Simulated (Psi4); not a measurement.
Geometry relaxation of CH5Si (part 1 of 4)

The run: geometry relaxation of CH5Si, multiplicity 2. Method and program: PBE/pcseg-1, UKS, dispersion D3(BJ) (Psi4 1.11).

The geometry comes from this level: PBE0-D4/def2-TZVP.

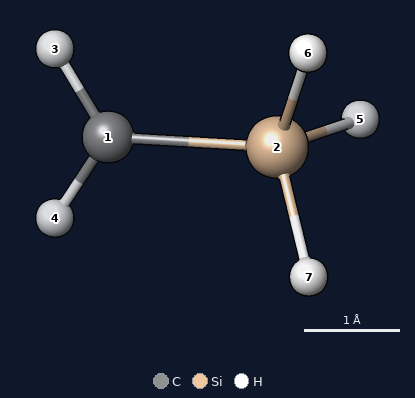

Fig. 1: The structure as given in the input (ball-and-stick view, seen at a tilt; atoms are numbered from 1 in the order of the input). Bond lengths as drawn: C–H 1.09 Å, C–Si 1.84 Å and H–Si 1.49 Å.

Input (job.in):
```
memory 1600 MB

molecule m {
  0 2
  C     -0.172600    -1.103000     0.047400
  Si     0.132300     0.709800    -0.029000
  H     -1.139000    -1.522200     0.308500
  H      0.588300    -1.834800    -0.203800
  H     -0.191200     1.256600    -1.379100
  H     -0.719700     1.420100     0.961800
  H      1.563100     1.005600     0.248500
  symmetry c1
}

set basis pcseg-1
set reference uks
set geom_maxiter 60

e, wfn = optimize('pbe-d3bj', return_wfn=True)
```

Hardware: 1 thread of Intel Xeon (Granite Rapids), 64 GiB of memory available, shared host.

Run as:
```bash
psi4 -n 1 job.in job.out
```

Output:
```
Psi4 1.11 release

gradient() will perform analytic gradient computation.

   => Loading Basis Set <=

    Name: PCSEG-1
    Role: ORBITAL
    Keyword: BASIS

   => PBE-D3(BJ): Empirical Dispersion <=

        s6 =       1.000000
        s8 =       0.787500
        a1 =       0.428900
        a2 =       4.440700

         ---------------------------------------------------------
                                   SCF
                              UKS Reference
                        1 Threads,   1525 MiB Core
         ---------------------------------------------------------

  ==> Geometry <==

    Molecular point group: c1
    Full point group: C1

    Geometry (in Angstrom), charge = 0, multiplicity = 2:

       Center              X                  Y                   Z               Mass
    ------------   -----------------  -----------------  -----------------  -----------------
         C           -0.211084974938    -1.257386439403     0.054222731948    12.000000000000
         SI           0.093815025062     0.555413560597    -0.022177268052    27.976926534650
         H           -1.177484974938    -1.676586439403     0.315322731948     1.007825032230
         H            0.549815025062    -1.989186439403    -0.196977268052     1.007825032230
         H           -0.229684974938     1.102213560597    -1.372277268052     1.007825032230
         H           -0.758184974938     1.265713560597     0.968622731948     1.007825032230
         H            1.524615025062     0.851213560597     0.255322731948     1.007825032230

  Running in c1 symmetry.

  Rotational constants: A =      2.23180  B =      0.40239  C =      0.38621 [cm^-1]
  Rotational constants: A =  66907.57710  B =  12063.20013  C =  11578.32774 [MHz]
  Nuclear repulsion =   56.021931243613906

  Charge       = 0
  Multiplicity = 2
  Electrons    = 25
  Nalpha       = 13
  Nbeta        = 12

  ==> Algorithm <==

  SCF Algorithm Type is DF.
  DIIS enabled.
  MOM disabled.
  Fractional occupation disabled.
  Guess Type is SAD.
  Energy threshold   = 1.00e-08
  Density threshold  = 1.00e-08
  Integral threshold = 1.00e-12

  ==> Primary Basis <==

  Basis Set: PCSEG-1
    Blend: PCSEG-1
    Number of shells: 29
    Number of basis functions: 57
    Number of Cartesian functions: 59
    Spherical Harmonics?: true
    Max angular momentum: 2

  ==> DFT Potential <==

   => LibXC <=

    Version 7.1.2

   => Composite Functional: PBE-D3BJ2B <=

    PBE GGA Exchange-Correlation Functional

    Deriv               =              1
    GGA                 =           TRUE
    Meta                =          FALSE

    Exchange Hybrid     =          FALSE
    MP2 Hybrid          =          FALSE

   => Exchange Functionals <=

    1.0000     XC_GGA_X_PBE

   => Correlation Functionals <=

    1.0000     XC_GGA_C_PBE

   => LibXC Density Thresholds  <==

    XC_GGA_C_PBE:  1.00E-12
    XC_GGA_X_PBE:  1.00E-15

   => Molecular Quadrature <=

    Radial Scheme          =       TREUTLER
    Pruning Scheme         =           NONE
    Nuclear Scheme         =       TREUTLER

    Blocking Scheme        =         OCTREE
    BS radius alpha        =              1
    Pruning alpha          =              1
    Radial Points          =             75
    Spherical Points       =            302
    Total Points           =         152789
    Total Blocks           =           1193
    Max Points             =            256
    Max Functions          =             57
    Weights Tolerance      =       1.00E-15

   => Loading Basis Set <=

    Name: (PCSEG-1 AUX)
    Role: JKFIT
    Keyword: DF_BASIS_SCF

  ==> Integral Setup <==

  DFHelper Memory: AOs need 0.008 GiB; user supplied 0.900 GiB.
  SCF_SUBTYPE=INCORE selected. In-core MEM_DF algorithm will be used.
  Using in-core AOs.

  ==> MemDFJK: Density-Fitted J/K Matrices <==

    J tasked:                   Yes
    K tasked:                    No
    wK tasked:                   No
    Memory [MiB]:               922
    Algorithm:                 Core
    Schwarz Cutoff:           1E-12
    Mask sparsity (%):       0.0616
    Fitting Condition:        1E-10

   => Auxiliary Basis Set <=

  Basis Set: (PCSEG-1 AUX)
    Blend: DEF2-UNIVERSAL-JKFIT
    Number of shells: 93
    Number of basis functions: 293
    Number of Cartesian functions: 344
    Spherical Harmonics?: true
    Max angular momentum: 4

  Cached 100.0% of DFT collocation blocks in 0.217 [GiB].

  Minimum eigenvalue in the overlap matrix is 8.2989133620E-03.
  Reciprocal condition number of the overlap matrix is 1.7487987722E-03.
    Using symmetric orthogonalization.

  ==> Pre-Iterations <==

  SCF Guess: Superposition of Atomic Densities via on-the-fly atomic UHF (no occupation information).

   -------------------------
    Irrep   Nso     Nmo
   -------------------------
     A         57      57
   -------------------------
    Total      57      57
   -------------------------

  ==> Iterations <==

                           Total Energy        Delta E     RMS |[F,P]|

   @DF-UKS iter SAD:  -329.81015539918906   -3.29810e+02   0.00000e+00
   @DF-UKS iter   1:  -330.05088309140422   -2.40728e-01   1.10205e-02 DIIS/ADIIS
   @DF-UKS iter   2:  -329.72082868563155    3.30054e-01   1.56166e-02 DIIS/ADIIS
   @DF-UKS iter   3:  -330.29345616773855   -5.72627e-01   1.31097e-03 DIIS/ADIIS
   @DF-UKS iter   4:  -330.29781225505462   -4.35609e-03   6.25696e-04 DIIS/ADIIS
   @DF-UKS iter   5:  -330.29890707659484   -1.09482e-03   1.14862e-04 DIIS/ADIIS
   @DF-UKS iter   6:  -330.29894074725104   -3.36707e-05   2.13758e-05 DIIS
   @DF-UKS iter   7:  -330.29894220558589   -1.45833e-06   3.60231e-06 DIIS
   @DF-UKS iter   8:  -330.29894225219545   -4.66096e-08   1.02319e-06 DIIS
   @DF-UKS iter   9:  -330.29894225545479   -3.25934e-09   2.70486e-07 DIIS
   @DF-UKS iter  10:  -330.29894225567551   -2.20723e-10   8.27481e-08 DIIS
   @DF-UKS iter  11:  -330.29894225569655   -2.10321e-11   2.45153e-08 DIIS
   @DF-UKS iter  12:  -330.29894225569802   -1.47793e-12   3.20865e-09 DIIS
  Energy and wave function converged.

  ==> Post-Iterations <==

   Electrons on quadrature grid:
      Nalpha   =   13.0000012445 ; deviation = 1.245e-06
      Nbeta    =   12.0000005912 ; deviation = 5.912e-07
      Ntotal   =   25.0000018357 ; deviation = 1.836e-06

   @Spin Contamination Metric:   3.063348108E-03
   @S^2 Expected:                7.500000000E-01
   @S^2 Observed:                7.530633481E-01
   @S   Expected:                5.000000000E-01
   @S   Observed:                5.000000000E-01

    Orbital Energies [Eh]
    ---------------------

    Alpha Occupied:

       1A    -65.387533     2A     -9.903806     3A     -5.049502
       4A     -3.462410     5A     -3.462331     6A     -3.462227
       7A     -0.627134     8A     -0.473666     9A     -0.386494
      10A     -0.318846    11A     -0.314690    12A     -0.301058
      13A     -0.205645

    Alpha Virtual:

      14A      0.001632    15A      0.028555    16A      0.043933
      17A      0.062555    18A      0.075932    19A      0.077891
      20A      0.146468    21A      0.170337    22A      0.240542
      23A      0.253543    24A      0.353340    25A      0.389837
      26A      0.406428    27A      0.439481    28A      0.464733
      29A      0.476183    30A      0.553904    31A      0.577919
      32A      0.584506    33A      0.730488    34A      0.786155
      35A      0.872601    36A      0.894830    37A      0.896132
      38A      1.303530    39A      1.523504    40A      1.706671
      41A      1.718173    42A      1.758103    43A      1.799978
      44A      1.815203    45A      1.896882    46A      1.934762
      47A      1.948455    48A      1.963320    49A      2.101644
      50A      2.184707    51A      2.235141    52A      2.298875
      53A      2.480078    54A      2.499070    55A      2.551395
      56A      3.024059    57A      3.109907

    Beta Occupied:

       1A    -65.387753     2A     -9.890477     3A     -5.049747
       4A     -3.462717     5A     -3.462639     6A     -3.462543
       7A     -0.597373     8A     -0.468854     9A     -0.377433
      10A     -0.307572    11A     -0.306866    12A     -0.299382

    Beta Virtual:

      13A     -0.129084    14A      0.008090    15A      0.029410
      16A      0.055025    17A      0.066910    18A      0.081228
      19A      0.081979    20A      0.149202    21A      0.171444
      22A      0.247714    23A      0.259051    24A      0.355535
      25A      0.400536    26A      0.429623    27A      0.465415
      28A      0.476814    29A      0.482810    30A      0.567346
      31A      0.593057    32A      0.594141    33A      0.734397
      34A      0.817027    35A      0.885886    36A      0.897348
      37A      0.900451    38A      1.339669    39A      1.565298
      40A      1.711686    41A      1.732012    42A      1.760514
      43A      1.801554    44A      1.824115    45A      1.923640
      46A      1.951002    47A      1.954117    48A      2.004718
      49A      2.104469    50A      2.214990    51A      2.242012
      52A      2.335462    53A      2.487396    54A      2.502463
      55A      2.556324    56A      3.032586    57A      3.118227

    Final Occupation by Irrep:
              A
    DOCC [    12 ]
    SOCC [     1 ]
    NA   [    13 ]
    NB   [    12 ]

  @DF-UKS Final Energy:  -330.29894225569802

   => Energetics <=

    Nuclear Repulsion Energy =             56.0219312436139063
    One-Electron Energy =                -566.3710031587266940
    Two-Electron Energy =                 207.9735283193522832
    DFT Exchange-Correlation Energy =     -27.9197640607784550
    Empirical Dispersion Energy =          -0.0036345991590825
    VV10 Nonlocal Energy =                  0.0000000000000000
    Total Energy =                       -330.2989422556980230

  UHF NO Occupations:
  HONO-2 :   11  A 1.9997998
  HONO-1 :   12  A 1.9990185
  HONO-0 :   13  A 1.0000000
  LUNO+0 :   14  A 0.0009815
  LUNO+1 :   15  A 0.0002002
  LUNO+2 :   16  A 0.0001837
  LUNO+3 :   17  A 0.0001561

Computation Completed

Properties will be evaluated at   0.000000,   0.000000,   0.000000 [a0]

Properties computed using the SCF density matrix

 Multipole Moments:

 ------------------------------------------------------------------------------------
     Multipole            Electronic (a.u.)      Nuclear  (a.u.)        Total (a.u.)
 ------------------------------------------------------------------------------------

 L = 1.  Multiply by 2.5417464519 to convert [e a0] to [Debye]
 Dipole X            :          0.0383270           -0.0831940           -0.0448670
 Dipole Y            :          0.1761918           -0.4065953           -0.2304035
 Dipole Z            :          0.0189660           -0.0285948           -0.0096288
 Magnitude           :                                                    0.2349288

 ------------------------------------------------------------------------------------

	total time  =          5 seconds =       0.08 minutes

         ------------------------------------------------------------
                                   SCF GRAD
         ------------------------------------------------------------

  ==> Geometry <==

    Molecular point group: c1
    Full point group: C1

    Geometry (in Angstrom), charge = 0, multiplicity = 2:

       Center              X                  Y                   Z               Mass
    ------------   -----------------  -----------------  -----------------  -----------------
         C           -0.211084974938    -1.257386439403     0.054222731948    12.000000000000
         SI           0.093815025062     0.555413560597    -0.022177268052    27.976926534650
         H           -1.177484974938    -1.676586439403     0.315322731948     1.007825032230
         H            0.549815025062    -1.989186439403    -0.196977268052     1.007825032230
         H           -0.229684974938     1.102213560597    -1.372277268052     1.007825032230
         H           -0.758184974938     1.265713560597     0.968622731948     1.007825032230
         H            1.524615025062     0.851213560597     0.255322731948     1.007825032230

  Nuclear repulsion =   56.021931243613906

  ==> Basis Set <==

  Basis Set: PCSEG-1
    Blend: PCSEG-1
    Number of shells: 29
    Number of basis functions: 57
    Number of Cartesian functions: 59
    Spherical Harmonics?: true
    Max angular momentum: 2

  ==> DFJKGrad: Density-Fitted SCF Gradients <==

    Gradient:                    1
    J tasked:                  Yes
    K tasked:                   No
    wK tasked:                  No
    Integrals threads:           1
    Memory [MiB]:             1144
    Schwarz Cutoff:          1E-12
    Fitting Condition:       1E-10

   => Auxiliary Basis Set <=

  Basis Set: (PCSEG-1 AUX)
    Blend: DEF2-UNIVERSAL-JKFIT
    Number of shells: 93
    Number of basis functions: 293
    Number of Cartesian functions: 344
    Spherical Harmonics?: true
    Max angular momentum: 4

   => Molecular Quadrature <=

    Radial Scheme          =       TREUTLER
    Pruning Scheme         =           NONE
    Nuclear Scheme         =       TREUTLER

    Blocking Scheme        =         OCTREE
    BS radius alpha        =              1
    Pruning alpha          =              1
    Radial Points          =             75
    Spherical Points       =            302
    Total Points           =         152789
    Total Blocks           =           1193
    Max Points             =            256
    Max Functions          =             57
    Weights Tolerance      =       1.00E-15

  -Total Gradient:
     Atom            X                  Y                   Z
    ------   -----------------  -----------------  -----------------
       1       -0.000718053460    -0.004038807222    -0.000129116438
       2       -0.000186462787     0.000774142941    -0.000940442918
       3        0.008876571348     0.003809198654    -0.002404668468
       4       -0.007043307902     0.006715938259     0.002320579014
       5        0.001346298332    -0.002684241770     0.005829510723
       6        0.003647682460    -0.003154032474    -0.003832104010
       7       -0.005920983564    -0.001411459166    -0.000845842792

	total time  =          1 seconds =       0.02 minutes

    			-----------------------------------------

    			 OPTKING 3.0: for geometry optimizations

    			        with contributions from

    			-----------------------------------------

	                            ===> Fragment 1 <==

	 Z (Atomic Numbers)          Masses                          Geom
	       6.000000            12.000000         -0.39889279 -2.37611600  0.10246611
	      14.000000            27.976927          0.17728470  1.04957952 -0.04190896
	       1.000000             1.007825         -2.22512412 -3.16828920  0.59587360
	       1.000000             1.007825          1.03899982 -3.75901758 -0.37223309
	       1.000000             1.007825         -0.43404170  2.08288176 -2.59322820
	       1.000000             1.007825         -1.43276196  2.39185198  1.83043168
	       1.000000             1.007825          2.88110484  1.60856050  0.48249004

	 - Coordinate -           - BOHR/RAD -       - ANG/DEG -
	 R(1,2)           =         3.476811           1.839849
	 R(1,3)           =         2.050880           1.085279
	 R(1,4)           =         2.050681           1.085173
	 R(2,5)           =         2.819692           1.492117
	 R(2,6)           =         2.810624           1.487318
	 R(2,7)           =         2.810355           1.487176
	 B(1,2,5)         =         1.941976         111.267050
	 B(1,2,6)         =         1.926186         110.362323
	 B(1,2,7)         =         1.925877         110.344614
	 B(2,1,3)         =         2.139024         122.557048
	 B(2,1,4)         =         2.139614         122.590843
	 B(3,1,4)         =         2.003784         114.808362
	 B(5,2,6)         =         1.879218         107.671250
	 B(5,2,7)         =         1.880245         107.730127
	 B(6,2,7)         =         1.909045         109.380213
	 D(3,1,2,5)       =        -1.533847         -87.882973
	 D(3,1,2,6)       =         0.551229          31.583116
	 D(3,1,2,7)       =         2.663177         152.588815
	 D(4,1,2,5)       =         1.563566          89.585714
	 D(4,1,2,6)       =        -2.634543        -150.948197
	 D(4,1,2,7)       =        -0.522595         -29.942498
```

The Psi4 run behind this (7 atoms in its input) took 15 s of wall time on one thread of Intel Xeon 6975P-C (Granite Rapids). The machine was shared with other jobs.
